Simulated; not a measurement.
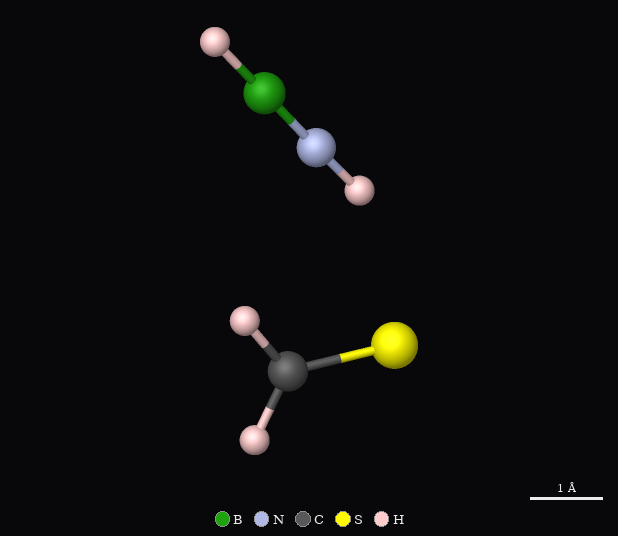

The picture shows a molecular structure as a ball-and-stick model.

The computed structure is the end point of a PBE0-D4/def2-TZVP optimisation. No frequency run is at hand to confirm it as a minimum.

**Count the atoms of each element.**

CH₄BNS, 8 atoms: 1 carbon, 4 hydrogen, 1 boron, 1 nitrogen and 1 sulfur. Judged by distances it falls into 2 fragments: BH2N, CH2S.

**How many sets of symmetry-equivalent atoms are there?**

8: 1 B, 1 N, 1 C, 1 S, 1 H, 1 H, 1 H, 1 H.

**How many bonds of each kind are drawn?**

2 C–H, 1 B–N, 1 C–S, 1 B–H, 1 N–H. Sticks follow a distance rule.

Cost: the PBE0-D4/def2-TZVP run behind this (8 atoms in its input) took 23 s (wall time) on 2 threads of Arm Neoverse V1. The host was shared, and the program was a development build.
